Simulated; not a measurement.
Loss of Cl2: SnCl4 → SnCl2 + Cl2

Species: SnCl4 (tin tetrachloride) `[Cl][Sn]([Cl])([Cl])[Cl]`, singlet; SnCl2 `[Cl][Sn][Cl]`, singlet; Cl2 (chlorine), singlet. 

Shapes, held fixed at every level: PBE0-D4/def2-TZVP. Programs: an electronic-structure code. Electronic energies: no zero-point or thermal term.

```json
{"level": "HF/def2-SVP", "kind": "Hartree–Fock", "ΔE (kJ/mol)": "+316.9", "less CCSD(T)/def2-TZVPP": "+20.9", "core time (sum over the molecules)": "–"}
{"level": "SPW92/def2-TZVPP", "kind": "LDA", "ΔE (kJ/mol)": "+277.5", "less CCSD(T)/def2-TZVPP": "-18.5", "core time (sum over the molecules)": "8.1 s"}
{"level": "PBE0-D4/def2-TZVPP", "kind": "global hybrid", "ΔE (kJ/mol)": "+287.1", "less CCSD(T)/def2-TZVPP": "-8.9", "core time (sum over the molecules)": "23 s"}
{"level": "r2SCAN0-D4/def2-TZVPP", "kind": "global hybrid", "ΔE (kJ/mol)": "+305.8", "less CCSD(T)/def2-TZVPP": "+9.8", "core time (sum over the molecules)": "38 s"}
{"level": "B2PLYP/def2-TZVPP", "kind": "double hybrid", "ΔE (kJ/mol)": "+270.7", "less CCSD(T)/def2-TZVPP": "-25.3", "core time (sum over the molecules)": "37 s"}
{"level": "MP2/def2-SVP", "kind": "perturbation theory", "ΔE (kJ/mol)": "+344.8", "less CCSD(T)/def2-TZVPP": "+48.8", "core time (sum over the molecules)": "–"}
{"level": "CCSD(T)/def2-TZVPP", "kind": "coupled cluster or CI", "ΔE (kJ/mol)": "+296.0", "less CCSD(T)/def2-TZVPP": "0.0", "core time (sum over the molecules)": "35 s"}
```

The highest level, CCSD(T)/def2-TZVPP, gives ΔE = +296.0 kJ/mol; the levels span +270.7 to +344.8. The column of differences is taken from that level and isn't an error. No measured value is set beside it here. For atoms past krypton def2 sets carry core potentials with scalar relativity. Correlated rows may include outer-core shells of Sn, which these sets cover unevenly. Core time is wall time times threads, on shared x86 and Arm servers, and rough.

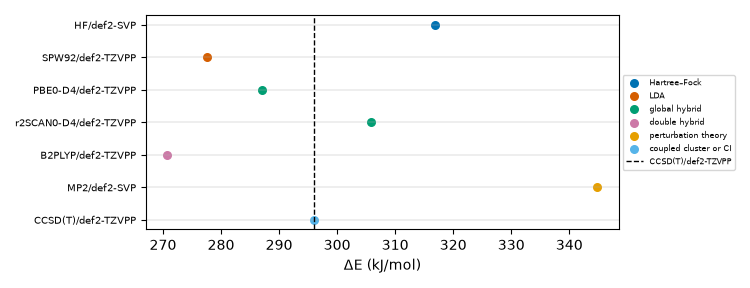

The values of the table, level by level.

Timing: 20 timed runs behind this (inputs of 2 to 5 atoms) needed 0.46 to 95 s of wall time each (median 2.1 s), on 2 to 4 threads of AMD EPYC 7R13 or Arm Neoverse V2 (where recorded). For example: CCSD(T)/def2-SVP single point (3 runs, 2 to 5 atoms), 0.5 to 2.5 s each on 2 to 4 threads; PBE0-D4/def2-TZVP vibrational analysis (2 runs, 2 to 3 atoms), 4.2 to 18 s each on 2 threads. Launch command of the longest: `dft run in.yaml --threads 4 --pin off --events-out ev --progress --plain --max-ram 10444MiB`. This isn't a like-for-like benchmark. Some hosts were shared, so the times are rough. The program was a development build.
